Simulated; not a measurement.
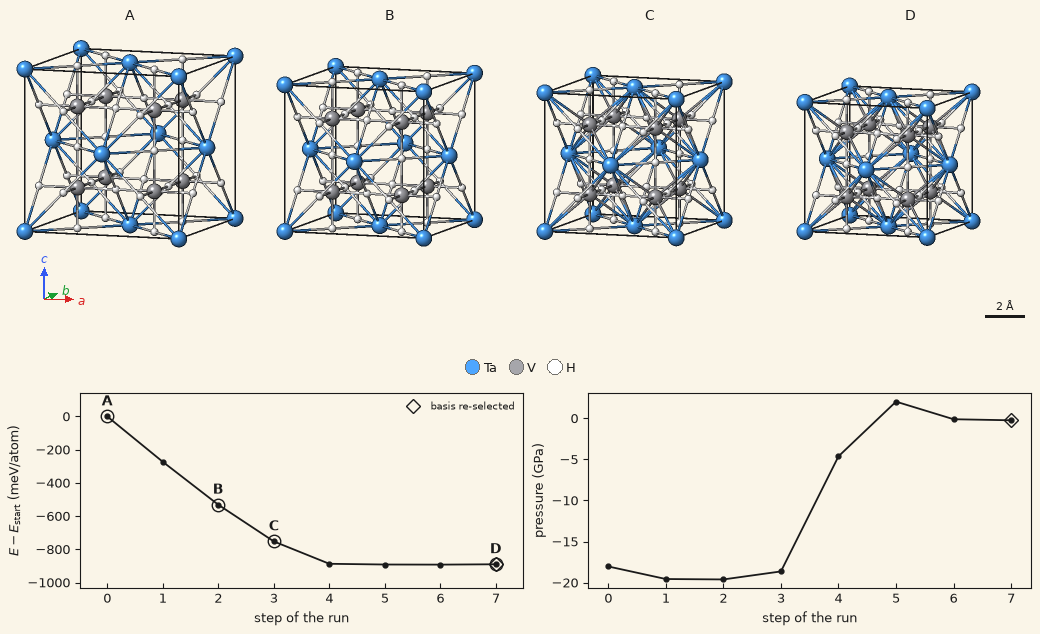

Frames of a relaxation of crystalline TaV2H6 (a generated structure, set up in Fm-3m) (coarse preliminary run), marked on the history of the run. A ball-and-stick model of the conventional cell (4 times the calculation's cell), seen from a free direction. Lengths and directions refer to the drawn axes.

All numbers below come from an electronic-structure code, DFT PBE, scalar-relativistic, plane waves, PAW.

Input file:
```yaml
crystal:
  lattice:
    - [0.0, 4.21029945, 4.21029945]
    - [4.21029945, 0.0, 4.21029945]
    - [4.21029945, 4.21029945, 0.0]
  atoms:
    - { symbol: Ta, position: [0.0, 0.0, 0.0] }
    - { symbol: V, position: [0.75, 0.75, 0.75], spin: 2.0 }
    - { symbol: V, position: [0.25, 0.25, 0.25], spin: 2.0 }
    - { symbol: H, position: [0.5, 0.0, 0.0] }
    - { symbol: H, position: [0.0, 0.5, 0.5] }
    - { symbol: H, position: [0.0, 0.5, 0.0] }
    - { symbol: H, position: [0.5, 0.0, 0.5] }
    - { symbol: H, position: [0.0, 0.0, 0.5] }
    - { symbol: H, position: [0.5, 0.5, 0.0] }
basis:
  ecutwfc: 420
kpoints:
  mp_grid: { grid: [4, 4, 4] }
hamiltonian:
  xc: pbe
scf:
  occupations: { method: gaussian, width: 0.1 }
  lower_state_search: "off"
output:
  forces: true
  stress: true
  eigenvalues: true
  populations: true
magnetization:
  spin_polarized: true
relax:
  adjacent_minimum: "off"
  f_tol: 0.04
  max_steps: 70
  cell: { stress_tol: 0.4 }
```

Run as
```bash
dft run input.yaml --threads 1 --pin off --max-ram 2560MiB --backend cpu --events-out ev --progress --plain --runs-dir out
```

**Describe the path.**

The energy falls by 890 meV per atom in 6 accepted moves (7 points after the start). All forces vanish by symmetry, so only the cell relaxes. Pressure: −18.03 GPa at the start and −0.24 GPa at the end. At 1 point the geometry stayed and the basis and grid were re-selected for the new cell (energy shift of 2.1 meV per atom at most each time). No atom moves by more than 0.005 Å relative to the cell. The volume changes by −49.7 %, with a = b = c 8.421 → 6.697 Å (−20.5 %). Among the contacts that change: Ta1–V2 3.646 → 2.900 Å, Ta1–H4 2.977 → 2.368 Å, V2–H4 2.105 → 1.674 Å. New near contacts form: Ta1–V2 (3.65 → 2.90 Å), Ta1–V3 (3.65 → 2.90 Å). The space group stays Fm-3m (No. 225). The program noted that the starting moments weren't kept. The run may lie on a higher electronic state than the lowest, so the end point isn't shown to be the ground-state structure. Energy changes below include the shifts from bases selected anew. From step 0 to 2: volume −26.5 %, energy −531 meV per atom. From step 2 to 3: volume −15.3 %, energy −221 meV per atom. From step 3 to 7: volume −19.2 %, energy −138 meV per atom.

```json
{"step": "0", "E − E(0), meV/atom": "0.00", "pressure, GPa": "-18.03", "volume, Å³/atom": "16.585", "note": ""}
{"step": "1", "E − E(0), meV/atom": "-272.96", "pressure, GPa": "-19.56", "volume, Å³/atom": "14.276", "note": ""}
{"step": "2", "E − E(0), meV/atom": "-531.45", "pressure, GPa": "-19.61", "volume, Å³/atom": "12.192", "note": ""}
{"step": "3", "E − E(0), meV/atom": "-752.44", "pressure, GPa": "-18.63", "volume, Å³/atom": "10.321", "note": ""}
{"step": "4", "E − E(0), meV/atom": "-887.12", "pressure, GPa": "-4.63", "volume, Å³/atom": "8.652", "note": ""}
{"step": "5", "E − E(0), meV/atom": "-891.45", "pressure, GPa": "2.03", "volume, Å³/atom": "8.214", "note": ""}
{"step": "6", "E − E(0), meV/atom": "-892.10", "pressure, GPa": "-0.11", "volume, Å³/atom": "8.343", "note": ""}
{"step": "7", "E − E(0), meV/atom": "-890.01", "pressure, GPa": "-0.24", "volume, Å³/atom": "8.343", "note": "same geometry, new basis"}
```

Run time: the PBE cell relaxation behind this (9 atoms in its input) needed 95 s of wall time on one thread of Intel Xeon Platinum 8259CL (Skylake/Cascade Lake), with a peak memory of 0.61 GiB. The host was shared with other jobs. The program was a development build.
